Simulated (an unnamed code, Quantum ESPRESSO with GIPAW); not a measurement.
# From a model of Li₄Al₆Si₅H₂O₂₂ glass to its ²⁷Al spectrum

Hydrous aluminosilicate glass of composition Li₄Al₆Si₅H₂O₂₂, as a cell of 39 atoms that classical molecular dynamics quenched from the melt and PBE-D3(BJ) relaxed. Before the relaxation alkali ions were replaced by H on the nearest oxygen. GIPAW shieldings (PBE, Quantum ESPRESSO) of its 6 Al atoms became shifts by a line fitted to 7 measured values of crystals (zero: Al³⁺ in water), with a scatter of 4.0 ppm, and field gradients by the unnamed code gave the quadrupolar shapes. The spectrum is drawn for fast spinning at 14.1 T, each atom's line broadened by 5 ppm.

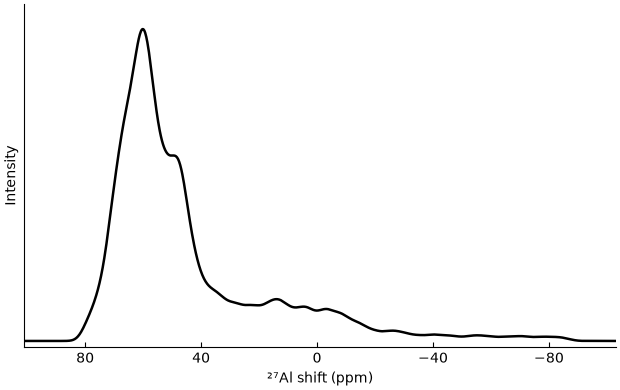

The isotropic shifts run from 80.5 to 71.7 ppm. Each atom has its own shift. A real glass has so many that they merge into a smooth band; with 6 atoms single humps mean little. At 14.1 T the second-order quadrupolar effect moves the lines to the right of these isotropic shifts, by 32 ppm on average, and gives them a tail; both fall with the square of the field.

Values given without a source come from calculations.

Wall times in the study that this comes from, which may hold more runs than are used here (Li4Al6Si5H2O22, 39 atoms, k-mesh 2×2×2), on shared hosts:

| program | run | level | cutoff | hardware | wall time |
| --- | --- | --- | --- | --- | --- |
| unnamed code | cell relaxation | PBE-D3(BJ) | 420 eV | 4 threads of Arm Neoverse V1 | 2.7 min |
| unnamed code | SCF and fields at the nuclei | PBE | 420 eV | 4 threads of Arm Neoverse V1 | 15 s |

Each time is that of one step. Some steps read the files of earlier runs, which need not all be listed here.

[This study's Quantum ESPRESSO runs used a patched development version (8.0dev).]
